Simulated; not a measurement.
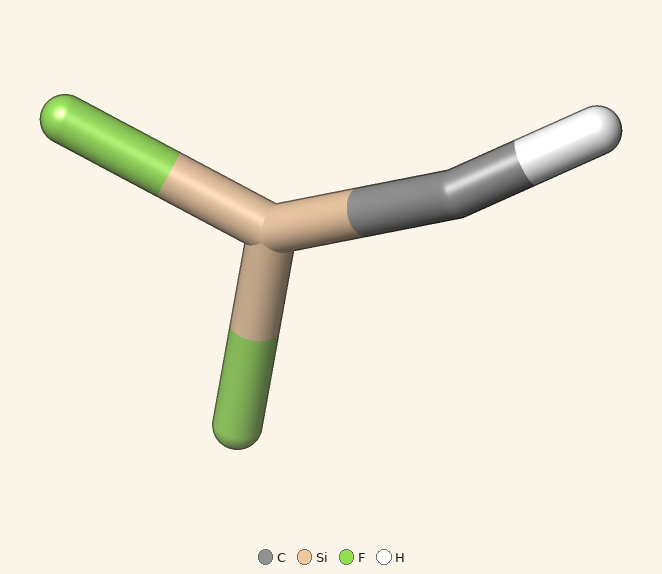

The species is neutral and a spin doublet. The computed structure is the end point of a PBE0-D4/def2-TZVP optimisation. No frequency run is at hand to confirm it as a minimum. Properties computed with UKS PBE0-D4/def2-TZVP.

> Estimate the ⟨S²⟩ of the determinant.

0.766.

> Give the dipole moment at this level.

0.91 D.

Run time: the PBE0-D4/def2-TZVP run behind this (5 atoms in its input) needed 38 s on 2 threads of Arm Neoverse V2. The host was shared, and the program was a development build.
